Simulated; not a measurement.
# Electron bands of honeycomb SnTe, 1 layers

Honeycomb SnTe, 1 layers, a = 4.180 Å in the plane. The bands below were taken from a PBE calculation with spin–orbit coupling by the program (a plane-wave cutoff of 420 eV and 12 × 12 × 1 k-points). Zero is the top of the valence band.

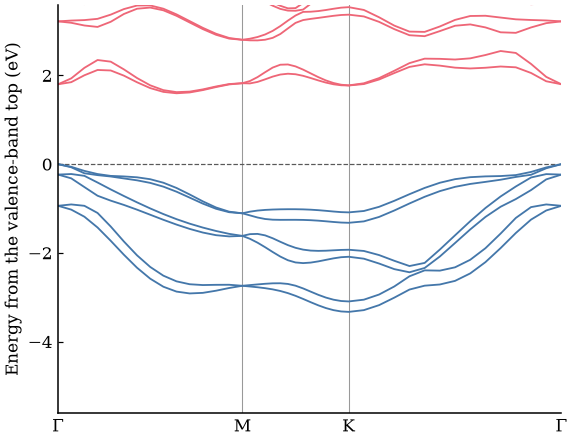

On the lines shown, the highest filled state is at Γ, the lowest empty one between M and Γ (about 36 % of the way from M). The gap between them is 1.60 eV and indirect; the smallest vertical gap is 1.80 eV, at Γ. Gaps from PBE tend to fall short of measured ones, often by a third or more.

| point | highest filled (eV) | lowest empty (eV) | difference (eV) |
| --- | --- | --- | --- |
| Γ | 0.00 | 1.80 | 1.80 |
| M | −1.11 | 1.83 | 2.93 |
| K | −1.09 | 1.77 | 2.86 |

Cost of the run (SCF and bands, PBE, spin-orbit, SnTe, 2 atoms, k-mesh 12×12×1, cutoff 420 eV): 3 min of wall time on 2 threads of Arm Neoverse N1, shared host.
